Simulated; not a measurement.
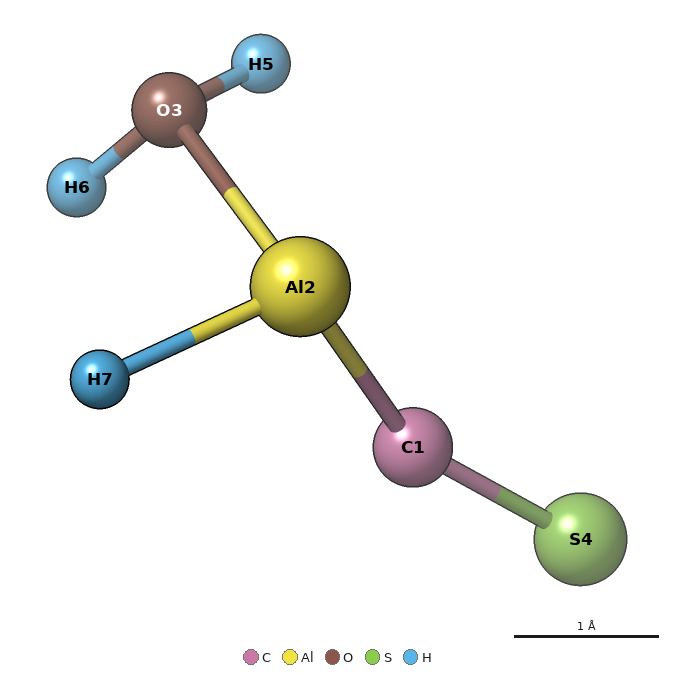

Orthographic view. Atoms fade into the background with distance from the viewer. Computed geometry: PBE-D4/def2-SVP optimisation. No frequency run is at hand to confirm it as a minimum.

Give the geometry as a Z-matrix, atoms in numerical order, with these reference atoms: 2 to 1; 3 to 2, 1; 4 to 1, 2, 3; 5 to 3, 2, 1; 6 to 3, 5, 2; 7 to 2, 1, 4.

```
C  
Al   1   1.961
O    2   2.097   1    91.4
S    1   1.579   2   155.8   3   115.5
H    3   0.979   2   111.9   1   -52.2
H    3   0.979   5   105.6   2  -117.4
H    2   1.619   1   109.6   4  -150.1
```

The run behind this (7 atoms in its input) took 24 s (wall time) on 2 threads of Arm Neoverse V2. The host was shared, so the time is rough. The program was a development build.
